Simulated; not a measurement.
## Nudged elastic band, with input and output: ZrN2H6Cl2 (part 2 of 2)

ZrN2H6Cl2; RKS PBE/def2-SVP. It belongs to a series of runs on one base structure; here: band between the two ends.

Geometry of the input (Å):
```
Zr -0.1487  0.1870  -0.1076
Cl -0.1761  0.2550  2.2774
Cl 2.0301  0.2672  -1.0655
N  -1.1732  1.7965  -0.7769
H  -2.0361  1.8210  -1.3307
H  -0.8765  2.7650  -0.5972
N  -1.1920  -1.3985  -0.7944
H  -1.9265  -1.8962  -0.2744
H  -0.9957  -1.9217  -1.6575
H  2.0528  -2.7448  1.6086
H  1.6271  -2.2489  2.0151
```

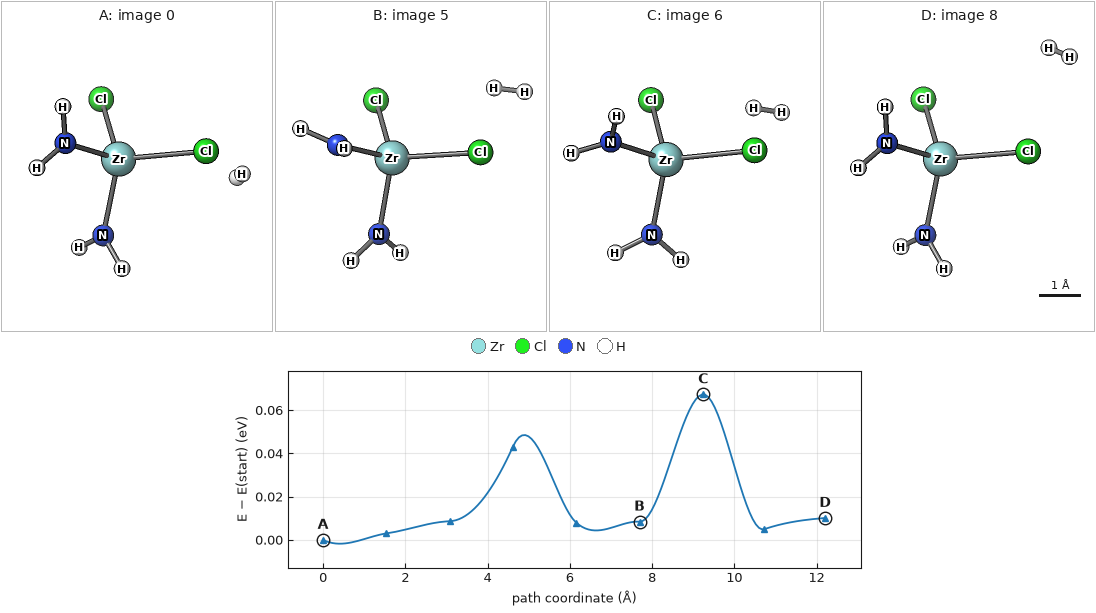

**Figure 1.** Images of the last band (counted from 0; ball-and-stick, seen at a tilt) above the energy along the path; the line is a cubic interpolation that uses the forces. The highest image is number 6, 0.067 eV above the start and 0.057 eV above the end (the climbing image); the end lies 0.010 eV above the start. A further maximum stands at image 3, 0.043 eV from the start, so the path isn't one elementary step. The path is 12.21 Å long. The band converged in 31 iterations.

```
Total energy: -29385.59215673 eV, -1079.9005934900 hartree
Atom 0 at    -0.551396     0.130508     0.006634 Å, force     0.010702     0.015271    -0.006464 eV/Å
Atom 1 at    -1.068377     0.095053     2.322201 Å, force    -0.001688     0.001990     0.002658 eV/Å
Atom 2 at     1.812582    -0.034291    -0.339207 Å, force    -0.002088    -0.002013     0.004848 eV/Å
Atom 3 at    -1.152660     1.848483    -0.870948 Å, force    -0.016287     0.017234    -0.015101 eV/Å
Atom 4 at    -1.264669     2.755375    -0.398581 Å, force     0.004890    -0.022827     0.004147 eV/Å
Atom 5 at    -1.309137     1.996531    -1.876383 Å, force     0.004874    -0.003581     0.006959 eV/Å
Atom 6 at    -1.405139    -1.416966    -0.973642 Å, force    -0.004560    -0.017144     0.013090 eV/Å
Atom 7 at    -1.630650    -2.321514    -0.538443 Å, force     0.000542     0.007406    -0.005464 eV/Å
Atom 8 at    -1.596179    -1.494897    -1.980348 Å, force     0.003882     0.006294    -0.001271 eV/Å
Atom 9 at     2.629342    -2.081962     1.689852 Å, force    -0.000598     0.001112    -0.003173 eV/Å
Atom 10 at     2.721582    -2.594720     2.255965 Å, force     0.000330    -0.003742    -0.000229 eV/Å
Dipole moment:    -0.585849     0.084356    -0.590085 e Å
this run last wrote the band of iteration 31 to [file]
```

The last band as extended XYZ (Å, eV, eV/Å)
```
11
Properties=species:S:1:pos:R:3:forces:R:3 image=0 energy=-29385.65938
Zr   -0.1487    0.1870   -0.1076    0.0080   0.0041  -0.0047
Cl   -0.1761    0.2550    2.2774   -0.0005  -0.0019  -0.0004
Cl    2.0301    0.2672   -1.0655   -0.0027   0.0005  -0.0013
N    -1.1732    1.7965   -0.7769   -0.0026  -0.0035   0.0025
H    -2.0361    1.8210   -1.3307   -0.0024  -0.0011  -0.0021
H    -0.8765    2.7650   -0.5972    0.0028   0.0055   0.0017
N    -1.1920   -1.3985   -0.7944   -0.0040  -0.0051   0.0022
H    -1.9265   -1.8962   -0.2744    0.0030   0.0008  -0.0030
H    -0.9957   -1.9217   -1.6575    0.0002   0.0017   0.0025
H     2.0528   -2.7448    1.6086   -0.0171   0.0173   0.0160
H     1.6271   -2.2489    2.0151    0.0155  -0.0183  -0.0133
11
Properties=species:S:1:pos:R:3:forces:R:3 image=1 energy=-29385.65638
Zr   -0.3530    0.0905   -0.0373    0.0022  -0.0003   0.0022
Cl   -0.6505    0.1760    2.3229   -0.0015   0.0026   0.0008
Cl    1.9192   -0.1172   -0.7348   -0.0005   0.0019   0.0013
N    -1.0865    1.8037   -0.8226   -0.0112   0.0001  -0.0082
H    -1.8566    1.9207   -1.4902    0.0032   0.0000   0.0014
H    -0.7192    2.7354   -0.5871    0.0039  -0.0009   0.0030
N    -1.4796   -1.3733   -0.8511   -0.0010  -0.0007  -0.0047
H    -2.3082   -1.8061   -0.4229    0.0024   0.0014   0.0031
H    -1.2498   -1.8935   -1.7079    0.0021   0.0003   0.0031
H     2.5426   -2.1194    1.4959   -0.0004  -0.0022  -0.0003
H     2.4270   -2.5353    2.1323    0.0009  -0.0023  -0.0016
11
Properties=species:S:1:pos:R:3:forces:R:3 image=2 energy=-29385.65074
Zr   -0.4325   -0.1395   -0.1515   -0.0035   0.0085  -0.0006
Cl   -0.6758   -0.3320    2.2091   -0.0010   0.0005   0.0012
Cl    1.7887   -0.5037   -0.9386    0.0014  -0.0007   0.0011
N    -0.9905    1.7288   -0.6913   -0.0032  -0.0036  -0.0041
H    -1.7618    2.0125   -1.3054    0.0029  -0.0008   0.0014
H    -0.5102    2.5773   -0.3631    0.0017  -0.0022   0.0022
N    -1.7317   -1.3613   -1.0966   -0.0033  -0.0061   0.0057
H    -2.5941   -1.7449   -0.6883    0.0039   0.0032  -0.0037
H    -1.5811   -1.8064   -2.0112    0.0020   0.0015  -0.0002
H     2.9392   -1.7100    1.8022   -0.0037   0.0003  -0.0021
H     2.7354   -1.8393    2.5319    0.0029  -0.0007  -0.0011
11
Properties=species:S:1:pos:R:3:forces:R:3 image=3 energy=-29385.61638
Zr   -0.6536   -0.1934   -0.0937    0.0166   0.0163   0.0063
Cl   -1.2879   -0.4480    2.1843   -0.0028   0.0008  -0.0028
Cl    1.6582   -0.6610   -0.4594   -0.0022   0.0049  -0.0174
N    -0.9743    1.6877   -0.7673   -0.0289  -0.0267  -0.0153
H    -1.8240    2.0079   -1.2470    0.0112   0.0007  -0.0186
H    -0.3360    2.4868   -0.6707    0.0107   0.0132   0.0398
N    -1.8971   -1.3380   -1.2018    0.0051  -0.0051   0.0185
H    -2.5392   -2.0556   -0.8435   -0.0290   0.0091   0.0034
H    -1.8984   -1.3855   -2.2287    0.0202  -0.0126  -0.0095
H     3.2819   -1.4996    1.9945    0.0078  -0.0077   0.0108
H     3.6556   -1.7197    2.6304   -0.0088   0.0071  -0.0152
11
Properties=species:S:1:pos:R:3:forces:R:3 image=4 energy=-29385.65137
Zr   -0.6322   -0.1286   -0.1020    0.0073   0.0055  -0.0242
Cl   -1.4125   -0.3275    2.1385   -0.0057   0.0039   0.0063
Cl    1.6942   -0.5825   -0.3620    0.0006  -0.0022   0.0041
N    -1.0722    1.6849   -0.8704   -0.0411  -0.0228   0.0482
H    -1.8881    2.2408   -0.5807    0.0071   0.0197  -0.0046
H    -0.4906    2.2620   -1.4894    0.0214   0.0011  -0.0305
N    -1.6825   -1.4410   -1.2264   -0.0079  -0.0317  -0.0094
H    -1.7082   -2.4499   -1.0259    0.0217  -0.0056   0.0098
H    -2.2649   -1.2687   -2.0529   -0.0069   0.0332  -0.0019
H     3.1522   -1.4379    2.1090   -0.0017   0.0016  -0.0081
H     3.4900   -1.6701    2.7595    0.0051  -0.0029   0.0103
11
Properties=species:S:1:pos:R:3:forces:R:3 image=5 energy=-29385.65094
Zr   -0.4098    0.0195   -0.1021   -0.0143  -0.0029   0.0082
Cl   -0.8694   -0.1338    2.2281   -0.0009   0.0005   0.0020
Cl    1.8880   -0.2844   -0.6670   -0.0005   0.0017  -0.0008
N    -1.1009    1.7649   -0.8432    0.0299  -0.0299   0.0063
H    -1.8190    2.3625   -0.4148   -0.0031   0.0108  -0.0099
H    -0.6924    2.2638   -1.6441   -0.0151   0.0220  -0.0015
N    -1.4839   -1.4046   -1.0560   -0.0121   0.0002  -0.0239
H    -1.3595   -2.4133   -0.8976    0.0074  -0.0020   0.0132
H    -2.2200   -1.2790   -1.7599    0.0060   0.0014   0.0075
H     2.6835   -1.8562    1.8780   -0.0008   0.0013  -0.0010
H     2.5687   -2.1577    2.5758    0.0034  -0.0031  -0.0001
11
Properties=species:S:1:pos:R:3:forces:R:3 image=6 energy=-29385.59206
Zr   -0.5514    0.1305    0.0066    0.0107   0.0153  -0.0065
Cl   -1.0684    0.0951    2.3222   -0.0017   0.0020   0.0027
Cl    1.8126   -0.0343   -0.3392   -0.0021  -0.0020   0.0048
N    -1.1527    1.8485   -0.8709   -0.0163   0.0172  -0.0151
H    -1.2647    2.7554   -0.3986    0.0049  -0.0228   0.0041
H    -1.3091    1.9965   -1.8764    0.0049  -0.0036   0.0070
N    -1.4051   -1.4170   -0.9736   -0.0046  -0.0171   0.0131
H    -1.6306   -2.3215   -0.5384    0.0005   0.0074  -0.0055
H    -1.5962   -1.4949   -1.9803    0.0039   0.0063  -0.0013
H     2.6293   -2.0820    1.6899   -0.0006   0.0011  -0.0032
H     2.7216   -2.5947    2.2560    0.0003  -0.0037  -0.0002
11
Properties=species:S:1:pos:R:3:forces:R:3 image=7 energy=-29385.65441
Zr   -0.4280    0.0067   -0.0703    0.0071  -0.0036   0.0031
Cl   -0.8533   -0.0754    2.2704   -0.0032   0.0020  -0.0016
Cl    1.8710   -0.2434   -0.6563   -0.0012   0.0021   0.0034
N    -1.0577    1.8016   -0.7577   -0.0147  -0.0106  -0.0050
H    -0.6769    2.6968   -0.4231   -0.0019   0.0034  -0.0064
H    -1.7836    1.9981   -1.4557    0.0113   0.0084   0.0071
N    -1.5521   -1.3506   -1.0542    0.0091   0.0140   0.0013
H    -2.4292   -1.7667   -0.7160    0.0011  -0.0077  -0.0027
H    -1.2772   -1.8294   -1.9218   -0.0097  -0.0045   0.0022
H     2.6919   -1.9841    1.7090    0.0011  -0.0011  -0.0015
H     2.6805   -2.3720    2.3729    0.0010  -0.0025   0.0000
11
Properties=species:S:1:pos:R:3:forces:R:3 image=8 energy=-29385.64925
Zr   -0.4274   -0.2188   -0.1939    0.0033   0.0026  -0.0058
Cl   -0.7008   -0.5734    2.1461   -0.0005  -0.0011   0.0027
Cl    1.7761   -0.6350   -1.0003   -0.0007   0.0010   0.0020
N    -0.8900    1.7098   -0.5924   -0.0113   0.0008  -0.0063
H    -0.3763    2.5072   -0.1941    0.0061   0.0004   0.0032
H    -1.6381    2.0758   -1.1915    0.0036  -0.0015   0.0015
N    -1.7737   -1.2997   -1.2393   -0.0172  -0.0070   0.0093
H    -2.6674   -1.6573   -0.8769    0.0138   0.0059  -0.0015
H    -1.6267   -1.6905   -2.1788    0.0032  -0.0001  -0.0050
H     2.9809   -1.6759    1.9985   -0.0003   0.0011   0.0000
H     2.5289   -1.6606    2.6197    0.0000  -0.0020  -0.0001
```

Summary

| quantity | value |
| --- | --- |
| outcome | converged |
| highest image above the start | 0.067 eV |
| highest image above the end | 0.057 eV |
| wall time | 6.9 min (CPU time 26 min) |
| peak memory | 0.2 GiB |

Whether the highest image is a saddle point, and of what order, was not checked.

Hardware: 4 threads of Arm Neoverse V1. The host was shared with other jobs. The program was a development build.
